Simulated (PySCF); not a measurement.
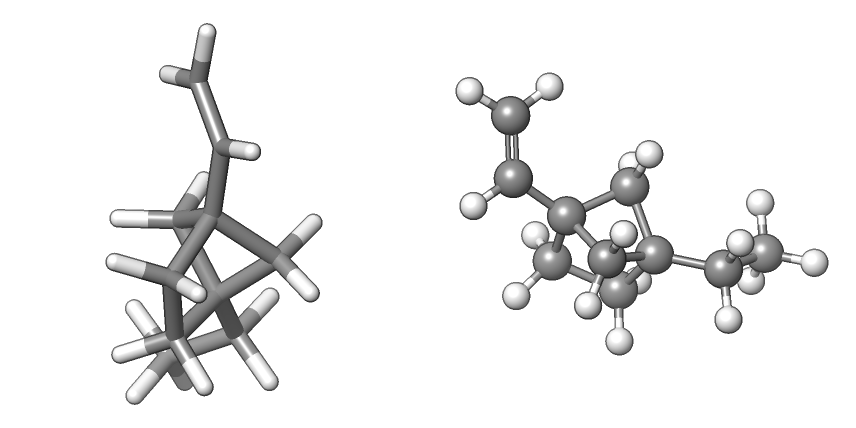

Two views of one molecule. Colours: carbon grey, hydrogen white.

The geometry was computed by an optimisation with PBE0-D3(BJ)/def2-SVP. No frequency run is at hand to confirm it as a minimum.

What is the molecular formula?

C10H16, 26 atoms: 10 carbon and 16 hydrogen.

Name some functional groups or characteristic bonds that it holds.

Among them: alkene.

More results for the same structure follow; atom numbers are the same in all pictures, views and colours differ.

### Geometry

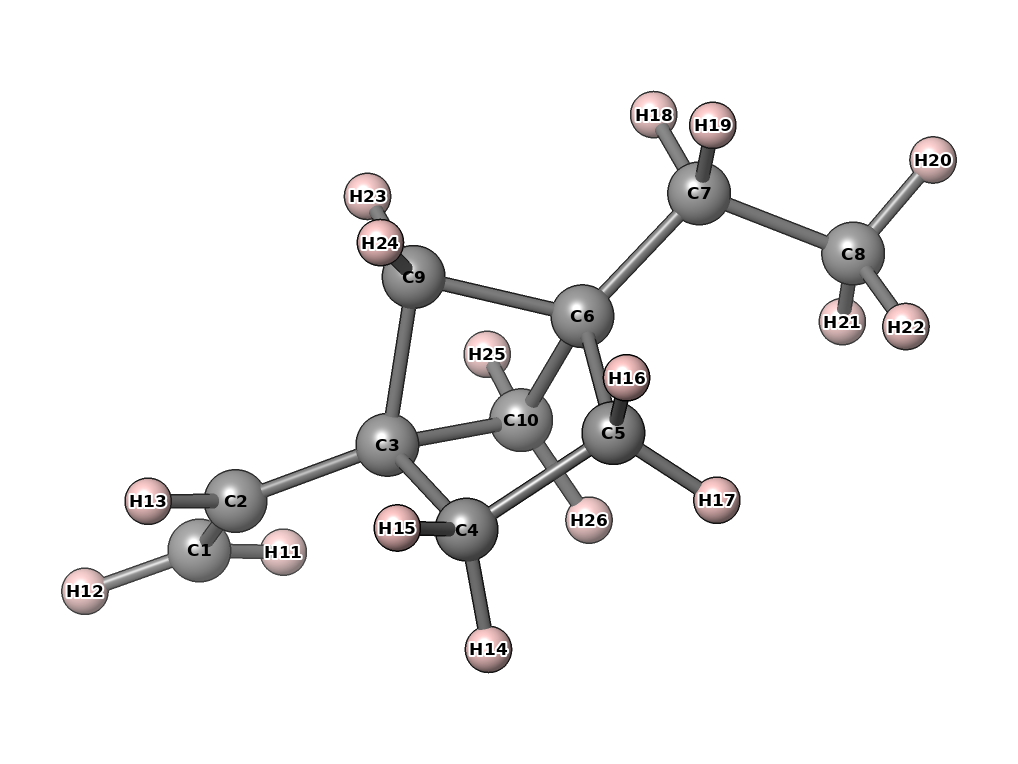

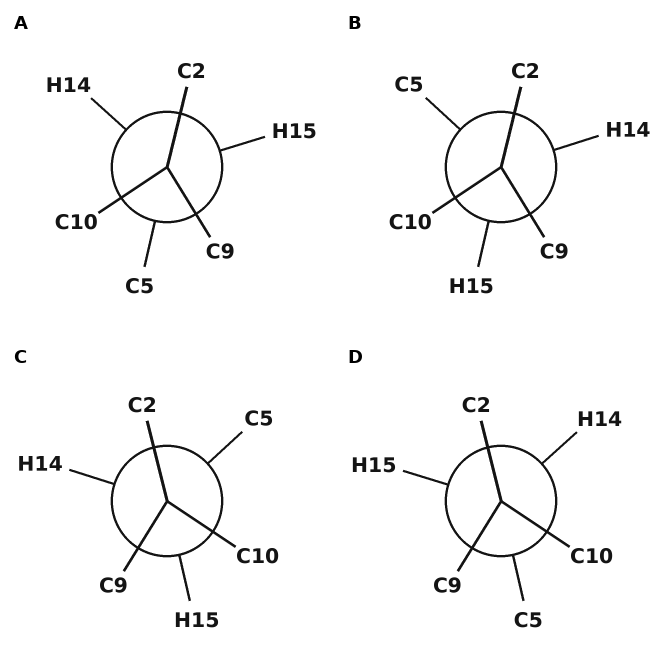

Depth is shown by fading: the farther an atom, the more it takes the colour of the background. Bonds that would overlap in a projection are set slightly apart. No frequency run is at hand to confirm it as a minimum.

Which Newman projection shows the view along C3–C4, with C3 in front?

D. The torsion angle C9–C3–C4–C5 is −44°, synclinal (gauche).

### Electronic properties

No frequency run is at hand to confirm it as a minimum. Properties computed with PBE0/pcSseg-1 in chloroform (IEF-PCM) (PySCF 2.14.0).

Predict the main results.

- dipole moment: 0.62 D
- HOMO energy (Kohn–Sham orbital): −7.16 eV
- LUMO energy (Kohn–Sham orbital): 0.38 eV
- HOMO–LUMO gap: 7.54 eV

### Charges

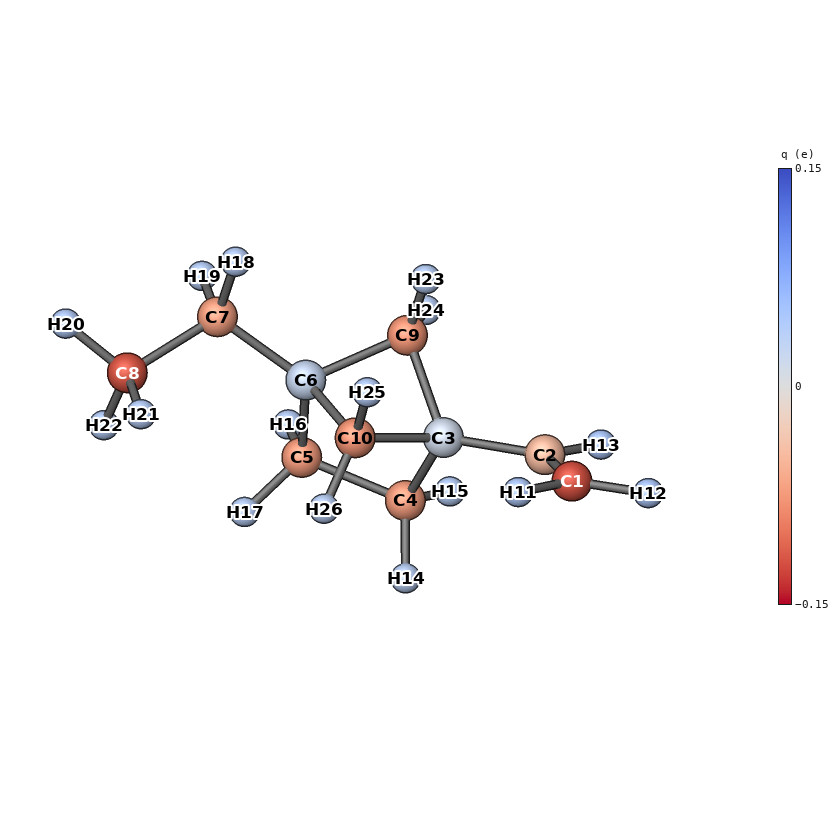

Atoms are coloured by their Hirshfeld charges. No frequency run is at hand to confirm it as a minimum. Method: PBE0/pcSseg-1 in acetone (IEF-PCM) (PySCF 2.14.0).

List the Hirshfeld charges.

```json
{"atom": "C1", "value (e)": "−0.12"}
{"atom": "C2", "value (e)": "−0.05"}
{"atom": "C3", "value (e)": "0.01"}
{"atom": "C4", "value (e)": "−0.07"}
{"atom": "C5", "value (e)": "−0.07"}
{"atom": "C6", "value (e)": "0.02"}
{"atom": "C7", "value (e)": "−0.07"}
{"atom": "C8", "value (e)": "−0.12"}
{"atom": "C9", "value (e)": "−0.08"}
{"atom": "C10", "value (e)": "−0.08"}
{"atom": "H11", "value (e)": "0.04"}
{"atom": "H12", "value (e)": "0.05"}
{"atom": "H13", "value (e)": "0.05"}
{"atom": "H14", "value (e)": "0.03"}
{"atom": "H15", "value (e)": "0.04"}
{"atom": "H16", "value (e)": "0.04"}
{"atom": "H17", "value (e)": "0.04"}
{"atom": "H18", "value (e)": "0.04"}
{"atom": "H19", "value (e)": "0.04"}
{"atom": "H20", "value (e)": "0.04"}
{"atom": "H21", "value (e)": "0.04"}
{"atom": "H22", "value (e)": "0.04"}
{"atom": "H23", "value (e)": "0.04"}
{"atom": "H24", "value (e)": "0.03"}
{"atom": "H25", "value (e)": "0.04"}
{"atom": "H26", "value (e)": "0.03"}
```

### NMR shielding

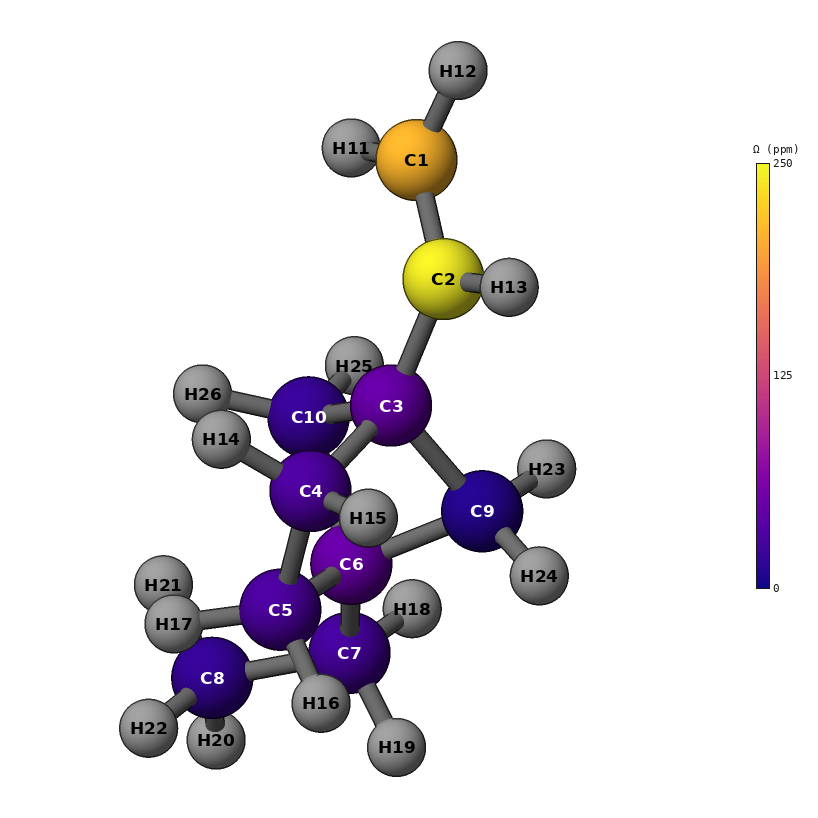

The C atoms are coloured by the span of their shielding tensor. No frequency run is at hand to confirm it as a minimum. Properties computed with GIAO PBE0/pcSseg-1 NMR shielding, non-relativistic, IEF-PCM chloroform (PySCF 2.14.0). Principal shieldings σ11 ≤ σ22 ≤ σ33, span Ω = σ33 − σ11, skew κ = 3(σiso − σ22)/Ω.

Which C atom has the most anisotropic shielding?

C2, with a span of 243 ppm.

Give the shielding tensors of the C atoms.

```tsv
atom	σ11	σ22	σ33	σiso	Ω	κ
C1	−47.4	79.5	163.1	65.1	210.5	−0.21
C2	−93.0	39.1	150.2	32.1	243.3	−0.09
C3	116.3	117.7	164.6	132.9	48.3	0.94
C4	133.5	141.4	167.4	147.4	33.9	0.53
C5	136.7	150.0	169.6	152.1	32.9	0.19
C6	118.5	122.8	167.4	136.2	48.9	0.82
C7	143.4	148.2	171.9	154.5	28.5	0.67
C8	166.7	169.5	185.6	173.9	18.9	0.71
C9	126.2	134.7	136.7	132.5	10.5	−0.62
C10	134.1	138.7	155.4	142.8	21.3	0.57
```

Shieldings and span in ppm.

Wall-clock times with 26 atoms in the input: PBE0/pcSseg-1 NMR shielding (2 runs), 49 to 51 s each; PBE0-D3(BJ)/def2-SVP geometry optimisation, 2.8 min. They ran on one thread (processor not recorded). This isn't a like-for-like benchmark.
